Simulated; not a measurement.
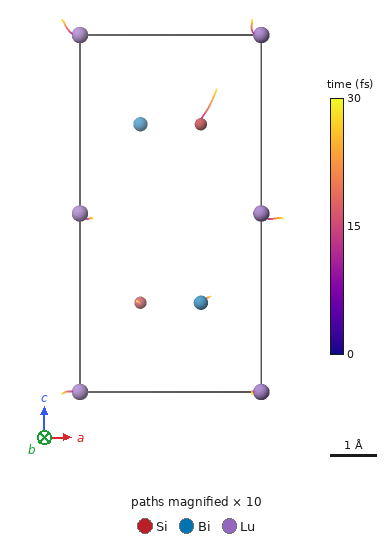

First-principles dynamics of a 6-atom cell of LuSiBi, 30 fs long. Lines trace each atom's path, coloured by time; spheres stand at the starting positions. The excursions are magnified 10 times. Seen along the b axis in the reduced simulation cell.

Computed with DFT, PAW plane waves, PBEsol. Settings: plane-wave cutoff 420 eV; k-point mesh 4 × 4 × 2; Gaussian smearing 0.1 eV; Langevin thermostat and barostat (NPT); set temperature 100 K; time step 1.5 fs; target pressure 1 GPa.

Q: What do the traces tell about the motion?

A: In the second half of the run the atoms are, in the root-mean-square, this far from where they began (common drift taken out): Si 0.04 Å, Lu 0.03 Å, Bi 0.02 Å. The run lasts only 30 fs, too short to tell vibration from diffusion. The conserved quantity stays between −0.0053 and 0.0005 meV per atom of its start. A straight-line fit has a slope that amounts to −0.0016 meV per atom over 30 fs (under 0.1 % of the mean kinetic energy), and the ripple about it is 0.1 % of the kinetic energy's fluctuation. With a drift under 2 % and a ripple under 7 %, the integration is accurate.

Limits of the set-up: the k-point mesh is coarse for a cell with partly filled bands.

Cost: 87 s on 2 threads of AMD EPYC 9R14 (Zen 4), with other jobs on the host, peak memory 0.6 GiB.
